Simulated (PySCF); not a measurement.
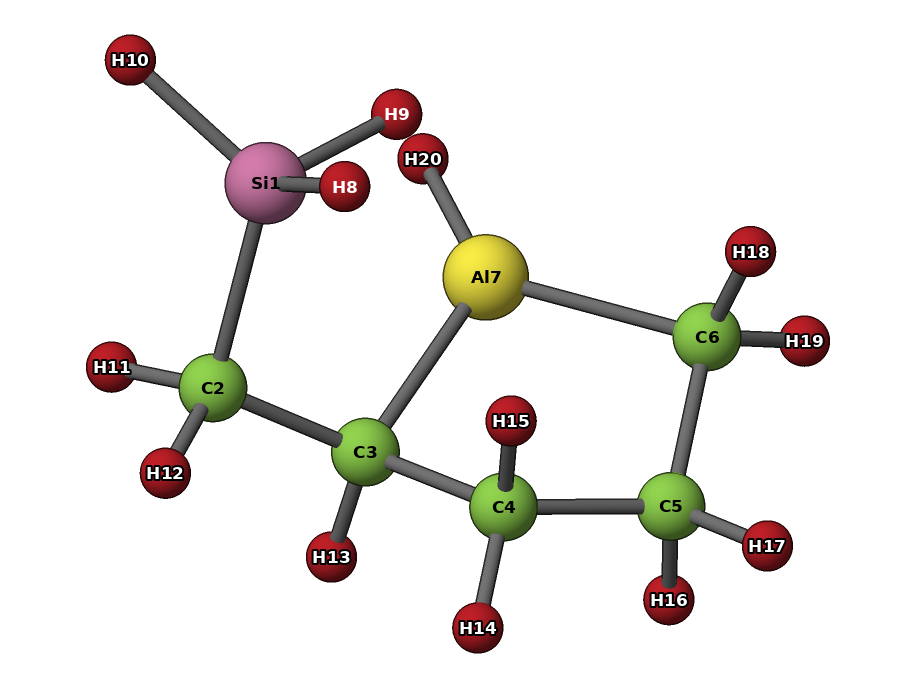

The questions are on isotropic NMR shieldings of the C atoms. Computed geometry: PBE0-D3(BJ)/def2-SVP optimisation. No frequency run is at hand to confirm it as a minimum. Properties computed with GIAO PBE0/pcSseg-1 NMR shielding, non-relativistic, IEF-PCM water (PySCF 2.14.0).

> Which C atom is the most shielded (lowest chemical shift)?

C6 (176.0 ppm).

> Which C atom is the least shielded (highest chemical shift)?

C4 (145.8 ppm).

> How wide is the range of C shifts?

30.2 ppm.

List the isotropic NMR shieldings of the C atoms.

```csv
atom,σ (ppm)
C2,174.5
C3,159.1
C4,145.8
C5,155.6
C6,176.0
```

Time and hardware: the PBE0/pcSseg-1 NMR shielding run behind this (20 atoms in its input) took 31 s of wall time on one thread of Intel Xeon Platinum 8488C, with a peak memory of 1.1 GiB. The host was shared with other jobs.
